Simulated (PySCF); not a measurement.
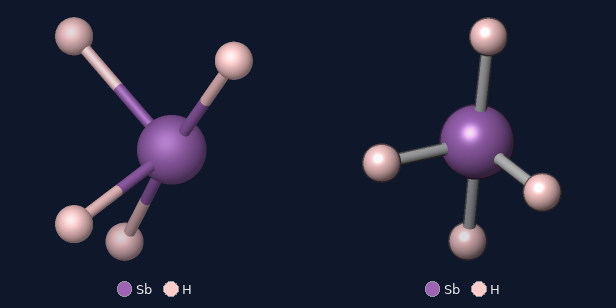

Both panels show the same species.

Charge 0, doublet.

Describe the molecule.

It has 5 atoms: 1 antimony and 4 hydrogen (SbH₄). The point group is C2v. It is an open-shell species. Coordination: 1 Sb see-saw.

More results for the same structure follow; atom numbers are the same in all pictures, views and colours differ. The geometry was computed by an optimisation with PBE0/def2-TZVP with core potentials.

**Vibrations**

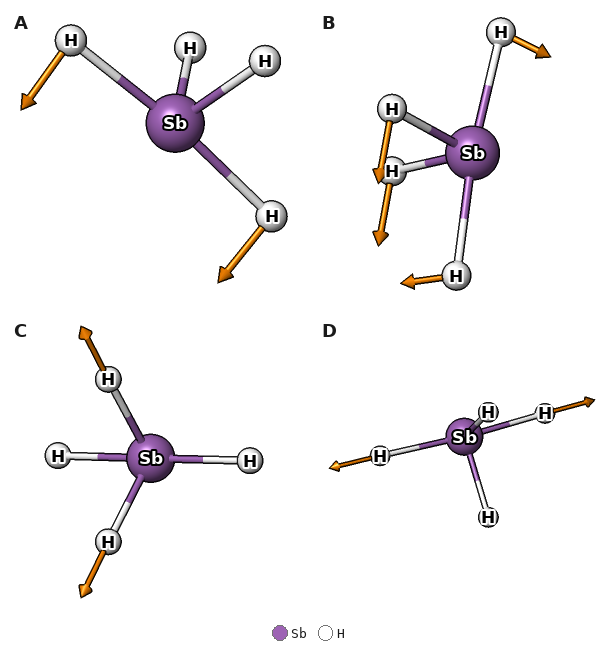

4 normal modes of one molecule or complex, as arrows. Harmonic vibrations computed with UKS-based PBE0, Sb def2-TZVP with ECP28, H def2-TZVP; scalar-relativistic core potentials; density fitting (PySCF 2.14.0) at a stationary point of the same level.

Question: Match the panels to the wavenumbers 610 cm⁻¹, 816 cm⁻¹, 1522 cm⁻¹, 2015 cm⁻¹.

Answer: A: 610 cm⁻¹, H–Sb–H bending
B: 816 cm⁻¹, H–Sb–H bending
C: 2015 cm⁻¹, in-phase stretching of 2 Sb–H bonds
D: 1522 cm⁻¹, in-phase stretching of 2 Sb–H bonds

**Bond orders**

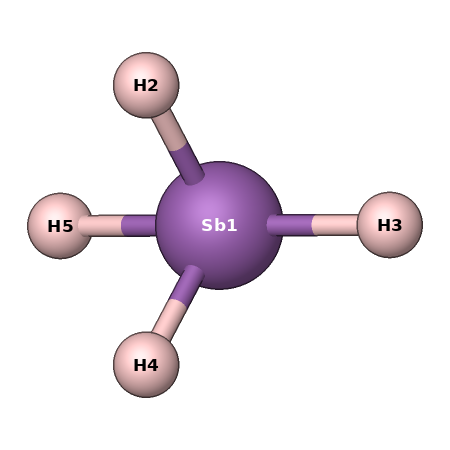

Every bond is drawn as one stick. Computed with PBE0/def2-TZVP, core potentials on Sb (PySCF 2.14.0).

List the Mayer bond orders of Sb1–H2, Sb1–H3 (one bond of each equivalent set).

| bond | Mayer order | length (Å) |
| --- | --- | --- |
| Sb1–H2 | 0.96 | 1.696 |
| Sb1–H3 | 0.69 | 1.829 |

**Spin distribution**

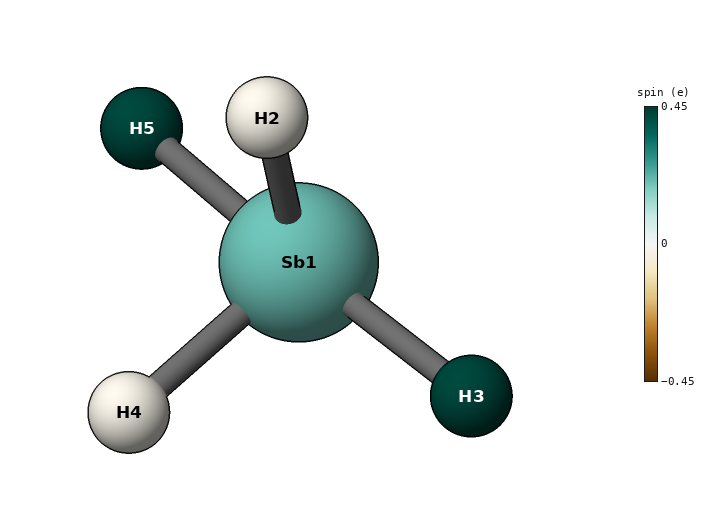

Atoms are coloured by their Mulliken spin populations. Method: UKS-based PBE0, Sb def2-TZVP with ECP28, H def2-TZVP; scalar-relativistic core potentials; density fitting (PySCF 2.14.0).

List the Mulliken spin populations.

| atom | value (e) |
| --- | --- |
| Sb1 | 0.20 |
| H2 | −0.03 |
| H3 | 0.42 |
| H4 | −0.03 |
| H5 | 0.42 |

**Charges**

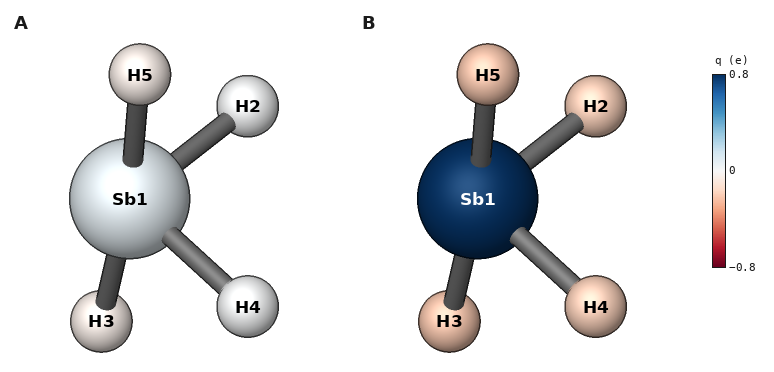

Atomic charges of one calculation by 2 schemes, on one colour scale. Level of theory: PBE0/def2-TZVP, core potentials on Sb (PySCF 2.14.0).

Question: The schemes are Mulliken, atomic polar tensor. Which panel shows which?

Answer: A Mulliken, B atomic polar tensor.

List the charges (e), one line for each set of equivalent atoms.

```json
{"atom": "Sb1", "Mulliken": "0.07", "atomic polar tensor": "0.79"}
{"atom": "H2, H4", "Mulliken": "0.01", "atomic polar tensor": "−0.19"}
{"atom": "H3, H5", "Mulliken": "−0.05", "atomic polar tensor": "−0.21"}
```

Mulliken values depend strongly on the basis set.

Timing: of two timed runs behind this (inputs of 5 atoms), the shorter took 19 s of wall time and the longer 58 s, on 2 to 4 threads of Arm Neoverse N1 (where recorded). Some hosts were shared, so the times are rough.
